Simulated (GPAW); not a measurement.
# CaSi₂: crystal density minus free atoms

CaSi₂ in the trigonal space group P3̄m1, a = 3.904 Å and c = 4.920 Å. Plotted is the density by PBE in GPAW (a 450 eV cutoff and 7 × 7 × 5 k-points) minus the superposed densities of free spherical atoms, in a plane that holds the shortest Si–Si distance. The cell and the atoms were relaxed with PBE first. Green marks more electrons than in the free atoms, pink fewer; grey discs hide the 0.65 Å about each nucleus in or near the plane.

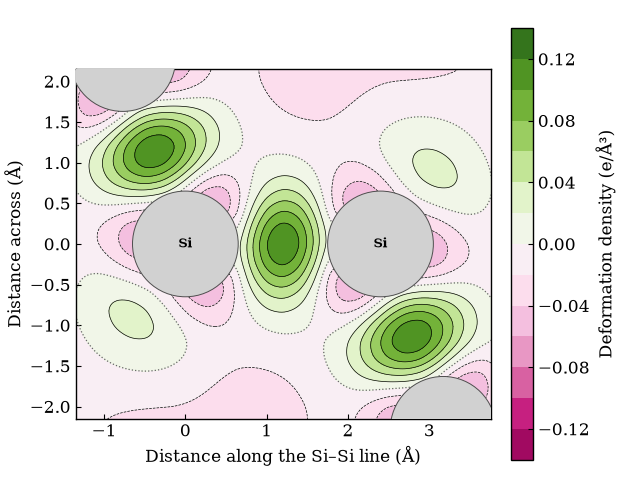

The two atoms are 2.40 Å apart, and the deformation density between them is highest about halfway, at 0.126 e/Å³. Such a ridge between two nuclei is what a covalent bond looks like: electrons are shared there. Summed over the region nearest to each atom, the charges are Si −0.11 e and Ca +0.22 e (positive: electrons lost). In the whole cell, more than half an ångström from the nuclei, the deformation density runs from −0.093 to 0.126 e/Å³. The run says nothing on whether this crystal structure is the stable one.

Unless a measurement is named, the values are calculated.

The run (GPAW, SCF and density, PBE, CaSi2, 3 atoms, k-mesh 7×7×5, cutoff 450 eV) took 25 s on 1 thread of Intel Xeon at 2.80GHz (Skylake/Cascade Lake), shared host.
